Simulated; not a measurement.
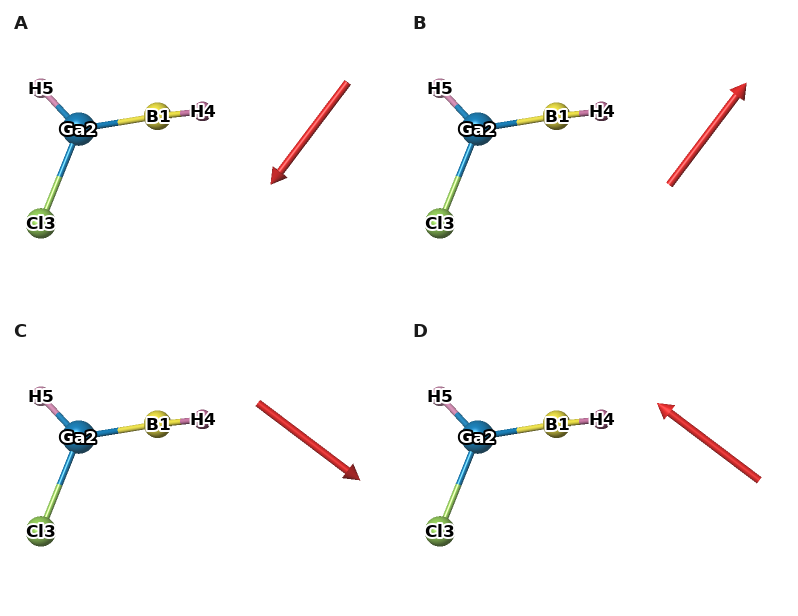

The same molecule four times, each with an arrow. Charge 0, doublet. Geometry: atoms displaced at random (about 0.04 Å) from a stationary point of PBE0-D4. Level of theory: UKS PBE-D4/def2-TZVPP.

**Which arrow points along the dipole moment, from the negative to the positive end?**

B. The dipole moment is 2.54 D; it points from the side of Cl3 to the side of H4 (the outermost atoms at the two ends).

Run time: the PBE-D4/def2-TZVPP run behind this (5 atoms in its input) took 2.8 s of wall time on 2 threads (processor not recorded). The program was a development build.
